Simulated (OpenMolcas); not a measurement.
# Single-point calculation, with input and output: N2

The run: single-point calculation of N2. Method and program: HF/ANO-RCC-MB, RHF, DKH2 (OpenMolcas 26.06).

The geometry comes from this level: PBE0-D4/def2-TZVP.

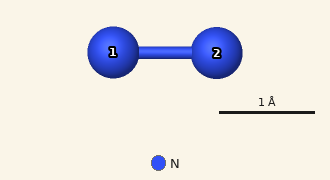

*The input geometry (ball-and-stick view, seen on its broad side; atoms are numbered from 1 in the order of the input).*

Input:
```
* N2 Hartree-Fock
>>> EXPORT MOLCAS_PRINT=2

&GATEWAY
  COORD=geom.xyz
  BASIS=ANO-RCC-MB
  GROUP=NoSym

&SEWARD

&SCF
  PRORBITALS=0

&LOCALISATION
  OCCUPIED
  FREEZE
  PIPEK-MEZEY

&LOCALISATION
  FILEORB=$Project.LocOrb
  VIRTUAL
  PIPEK-MEZEY
```

File geom.xyz:
```
2

N      0.465500    -0.150300     0.239800
N     -0.465500     0.150300    -0.239800
```

Launch command:
```bash
export MOLCAS_MEM=1860
pymolcas step1.input > step1.log
```

Output:
```
--- Start Module: gateway ---

                                              &GATEWAY

                       available to each process: 1.9 GB of memory, 1 thread

++    Symmetry information:
      ---------------------

                    Character Table for C1

                             E
                    a        1  x, y, xy, Rz, z, xz, Ry, yz, Rx, I
--

++    Basis set information:
      ----------------------

      Basis set label: N.ANO-RCC...2S1P.

      Electronic valence basis set:
      ------------------
      Associated Effective Charge   7.000000 au
      Associated Actual Charge      7.000000 au
      Nuclear Model: Point charge

      Shell  nPrim  nBasis  Cartesian Spherical Contaminant
         s      14       2        X
         p       9       1        X
--

++    Molecular structure info:
      -------------------------

                    ************************************************
                    **** Cartesian Coordinates / bohr, angstrom ****
                    ************************************************

     Center  Label                x              y              z                     x              y              z
        1      N1               0.879668      -0.284026       0.453156              0.465500      -0.150300       0.239800
        2      N2              -0.879668       0.284026      -0.453156             -0.465500       0.150300      -0.239800
--

            Nuclear Potential Energy             23.79834176 au

--- Stop Module: gateway /rc=_RC_ALL_IS_WELL_ ---

--- Start Module: seward ---

                                              &SEWARD

                       available to each process: 1.9 GB of memory, 1 thread

               SEWARD will generate:
                  Multipole Moment integrals up to order  2
                  Kinetic Energy integrals
                  Nuclear Attraction integrals (point charge)
                  One-Electron Hamiltonian integrals
                  Velocity integrals
                  Relativistic Douglas-Kroll-Hess integrals:
                    - Parametrization         : EXP
                    - DKH order of Hamiltonian: 2
                    - DKH order of Properties : 0
                         - multipole moment operators
                         - electric potential operators
                         - contact operators
                  Orbital angular momentum around (  0.0000   0.0000   0.0000 )
                  Velocity quadrupole around (  0.0000   0.0000   0.0000 )
                  Atomic mean-field integrals
                  Two-Electron Repulsion integrals

                   Integrals are discarded if absolute value <: 1.00E-14
                   Integral cutoff threshold is set to       <: 1.00E-16

            Nuclear Potential Energy             23.79834176 au

      Basis set specifications :
      Symmetry species         a
      Basis functions           10

--- Stop Module: seward /rc=_RC_ALL_IS_WELL_ ---
--- Module seward spent 1 second ---

--- Start Module: scf ---

                                                &SCF

                       available to each process: 1.9 GB of memory, 1 thread

++    Input section:
      --------------

      Header of the integral files:

      Cartesian coordinates in angstrom:
      -----------------------------------------------------
      No.  Label        X            Y            Z
      -----------------------------------------------------
       1   N1         0.46550000  -0.15030000   0.23980000
       2   N2        -0.46550000   0.15030000  -0.23980000
      -----------------------------------------------------
      Nuclear repulsion energy =   23.79834176
--

++    Orbital specifications:
      -----------------------

      Symmetry species               1
                                     a
      Frozen orbitals                0
      Occupied orbitals              7
      Secondary orbitals             3
      Deleted orbitals               0
      Total number of orbitals      10
      Number of basis functions     10
--

      Molecular charge                           0.000

++    Optimization specifications:
      ----------------------------

      SCF Algorithm: Conventional
      Minimized density differences are used
      Number of density matrices in core                 5
      Maximum number of NDDO SCF iterations            400
      Maximum number of HF SCF iterations              400
      Threshold for SCF energy change             1.00E-09
      Threshold for density matrix                1.00E-04
      Threshold for Fock matrix                   1.50E-04
      Threshold for linear dependence             1.00E-09
      Threshold at which DIIS is turned on        1.50E-01
      Maximum depth in the DIIS procedure                5
      Maximum depth in the BFGS Hessian update          30
      Threshold at which QNR/C2DIIS is turned on  7.50E-02
      Threshold for Norm(delta) (QNR/C2DIIS)      1.00E-03
      All orbitals punched on: SCFORB
--

      Input vectors read from INPORB
      Orbital file label: *Guess orbitals

++ Convergence information
                                   SCF        iterations: Energy and convergence statistics

Iter     Tot. SCF        One-elec.       Two-elec.     Energy      Max Dij or  Max Fij      DNorm      TNorm      AccCon     Time
         Energy          Energy          Energy        Change      Delta Norm                                                in Sec.
   1  -108.799793526  -193.098783996    60.500648707   0.00E+00    1.65E-01*   1.48E-01*    5.32E+00   2.83E+01   None         0.
   2  -108.831198121  -193.264685140    60.635145255  -3.14E-02*   4.06E-02*   3.67E-02*    7.57E-01   2.84E+01   EDIIS        0.
   3  -108.833051781  -193.310339321    60.678945777  -1.85E-03*   1.50E-04*   1.17E-02*    3.08E-02   2.84E+01   c2DIIS       0.
   4  -108.833166783  -193.325269719    60.693761173  -1.15E-04*   1.54E-05    6.38E-05     1.45E-04   2.84E+01   QNRc2DIIS    0.
   5  -108.833166784  -193.325239701    60.693731153  -1.49E-09*   4.28E-06    6.23E-06     9.88E-06   2.84E+01   QNRc2DIIS    0.
   6  -108.833166784  -193.325230104    60.693721556  -5.64E-11    2.62E-07    1.32E-06     2.92E-04   2.84E+01   QNRc2DIIS    0.

       Convergence after   6 Iterations
--

 *****************************************************************************************************************************
 *                                             SCF/KS-DFT Program, Final results                                             *
 *                                                       Final Results                                                       *
 *****************************************************************************************************************************

::    Total SCF energy                               -108.8331667842
      One-electron energy                            -193.3252301043
      Two-electron energy                              60.6937215563
      Nuclear repulsion energy                         23.7983417638
      Kinetic energy (interpolated)                   108.8217252577
      Virial theorem                                    1.0001051401
      Total spin, S(S+1)                                0.0000000000
      Total spin, S                                     0.0000000000
      Max non-diagonal density matrix element           0.0000004966
      Max non-diagonal Fock matrix element              0.0000001131

      No orbitals printed

++    Molecular charges:
      ------------------

      Mulliken charges per centre
      ---------------------------

                N1      N2
      Total    7.0000  7.0000

      N-E     -0.0000  0.0000

      Total electronic charge=   14.000000

      Total            charge=   -0.000000
--

++    Static properties:
      ------------------

      LoProp Charges per center

                   N1       N2
      Nuclear      7.0000   7.0000
      Electronic  -7.0000  -7.0000

      Total       -0.0000   0.0000
--

++    Natural Bond Order analysis
      ---------------------------
      Based on LoProp computed density
      -------------------------------------------------------------------------------------
      Atom A       Atom B       Bond Order
        N1           N2             1.506
      -------------------------------------------------------------------------------------
      NBO located      3.012 electrons involved in    1 bonds.
      NBO located      1.003 non-bonded electrons on atom N1
      NBO located      1.003 non-bonded electrons on atom N2
      The remaining    2.626 electrons are to be considered as diffuse
--

++    Molecular properties:
      ---------------------

      Charge (e):
                      =   -0.0000
      Dipole Moment (debye):
      Origin of the operator (angstrom)=    0.0000    0.0000    0.0000
                   X=  2.6611E-13               Y= -1.2042E-13               Z=  7.6191E-14           Total=  3.0186E-13
      Quadrupole Moment (debye*angstrom):
      Origin of the operator (angstrom)=    0.0000    0.0000    0.0000
                  XX= -1.2524E+01              XY=  6.0638E-01              XZ= -9.6747E-01              YY= -1.0842E+01
                  YZ=  3.1237E-01              ZZ= -1.1144E+01
      In traceless form (debye*angstrom)
                  XX= -1.5310E+00              XY=  9.0957E-01              XZ= -1.4512E+00              YY=  9.9243E-01
                  YZ=  4.6856E-01              ZZ=  5.3853E-01
--

--- Stop Module: scf /rc=_RC_ALL_IS_WELL_ ---

--- Start Module: localisation ---

                                           &LOCALISATION

                       available to each process: 1.9 GB of memory, 1 thread

 Header from vector file:

* SCF orbitals

 Pipek-Mezey localisation
 Convergence threshold:   1.0000E-06 (functional)
 Convergence threshold:   1.0000E-02 (gradient)
 Screening threshold  :   1.0000E-10 (orbital rotations)
 Frozen orbitals      :      2
 Orbitals to localise :      5

 CPU  time for localisation procedure:      0.00 seconds

++    Molecular orbitals:
      -------------------

      Title: Final localised MO's

      Molecular orbitals for symmetry species 1: a

      Basis set list:
        1 N1     1s
        2 N1     2s
        3 N1     2px
        4 N1     2py
        5 N1     2pz
        6 N2     1s
        7 N2     2s
        8 N2     2px
        9 N2     2py
       10 N2     2pz

  Index Energy  Occupation Coefficients ...

    1  -15.8180    2.0000          1 N1     1s     ( 0.707),     6 N2     1s     ( 0.707),

    2  -15.8140    2.0000          1 N1     1s     (-0.708),     6 N2     1s     ( 0.708),

    3    0.0000    2.0000          7 N2     2s     ( 0.914),

    4    0.0000    2.0000          2 N1     2s     (-0.914),

    5    0.0000    2.0000          3 N1     2px    ( 0.511),     4 N1     2py    ( 0.262),     9 N2     2py    ( 0.439),    10 N2     2pz    (-0.382),

    6    0.0000    2.0000          5 N1     2pz    (-0.580),     8 N2     2px    ( 0.477),    10 N2     2pz    (-0.304),

    7    0.0000    2.0000          4 N1     2py    ( 0.547),     8 N2     2px    ( 0.275),     9 N2     2py    ( 0.393),    10 N2     2pz    ( 0.344),

    8    0.1667    0.0000          5 N1     2pz    (-0.775),    10 N2     2pz    ( 0.775),

    9    0.1667    0.0000          4 N1     2py    (-0.814),     9 N2     2py    ( 0.814),

   10    1.0082    0.0000          2 N1     2s     (-1.229),     3 N1     2px    ( 0.986),     7 N2     2s     ( 1.229),     8 N2     2px    ( 0.986),

--

--- Stop Module: localisation /rc=_RC_ALL_IS_WELL_ ---

--- Start Module: localisation ---

                                           &LOCALISATION

                       available to each process: 1.9 GB of memory, 1 thread

 Header from vector file:

*Localised orbitals

 Pipek-Mezey localisation
 Convergence threshold:   1.0000E-06 (functional)
 Convergence threshold:   1.0000E-02 (gradient)
 Screening threshold  :   1.0000E-10 (orbital rotations)
 Frozen orbitals      :      7
 Orbitals to localise :      3

 CPU  time for localisation procedure:      0.00 seconds

++    Molecular orbitals:
      -------------------

      Title: Final localised MO's

      Molecular orbitals for symmetry species 1: a

      Basis set list:
        1 N1     1s
        2 N1     2s
        3 N1     2px
        4 N1     2py
        5 N1     2pz
        6 N2     1s
        7 N2     2s
        8 N2     2px
        9 N2     2py
       10 N2     2pz

  Index Energy  Occupation Coefficients ...

    1  -15.8180    2.0000          1 N1     1s     ( 0.707),     6 N2     1s     ( 0.707),

    2  -15.8140    2.0000          1 N1     1s     (-0.708),     6 N2     1s     ( 0.708),

    3    0.0000    2.0000          7 N2     2s     ( 0.914),

    4    0.0000    2.0000          2 N1     2s     (-0.914),

    5    0.0000    2.0000          3 N1     2px    ( 0.511),     4 N1     2py    ( 0.262),     9 N2     2py    ( 0.439),    10 N2     2pz    (-0.382),

    6    0.0000    2.0000          5 N1     2pz    (-0.580),     8 N2     2px    ( 0.477),    10 N2     2pz    (-0.304),

    7    0.0000    2.0000          4 N1     2py    ( 0.547),     8 N2     2px    ( 0.275),     9 N2     2py    ( 0.393),    10 N2     2pz    ( 0.344),

    8    0.0000    0.0000          5 N1     2pz    ( 0.825),     8 N2     2px    ( 0.442),    10 N2     2pz    (-0.707),

    9    0.0000    0.0000          4 N1     2py    ( 0.870),     8 N2     2px    (-0.584),     9 N2     2py    (-0.673),

   10    0.0000    0.0000          2 N1     2s     (-1.160),     3 N1     2px    ( 1.062),     7 N2     2s     ( 1.160),     8 N2     2px    ( 0.798),
                                  10 N2     2pz    ( 0.592),

--

--- Stop Module: localisation /rc=_RC_ALL_IS_WELL_ ---

.##################.
.# Happy landing! #.
.##################.

    Timing: Wall=2.38 User=1.82 System=0.47
```

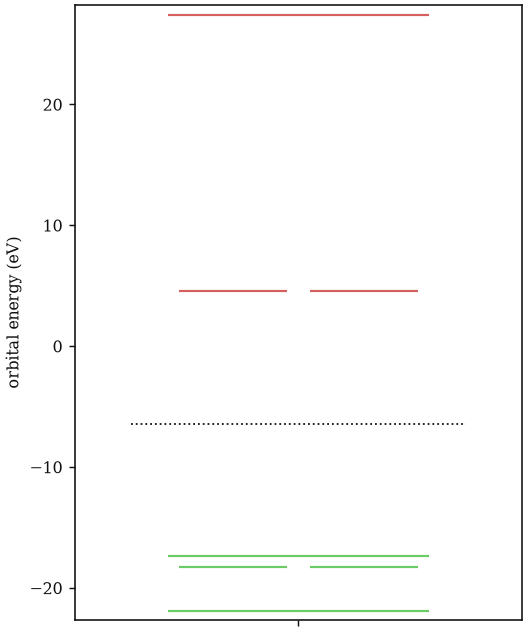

*Orbital energies near the frontier; the dotted line parts filled from empty levels, and levels within 0.02 eV of each other stand side by side.*

Highest filled −17.38 eV, lowest empty 4.54 eV, 21.92 eV apart.

Key numbers:

```csv
quantity,value
outcome,converged
total energy,−108.833167 hartree
basis functions,10
HOMO,−17.38 eV
LUMO,4.54 eV
dipole moment,0.00 debye
hardware,"1 thread of Intel Xeon @ 2.50GHz (Skylake/Cascade Lake), 160 GiB of memory available, shared host"
wall time,2.6 s
peak memory,0.41 GiB
```
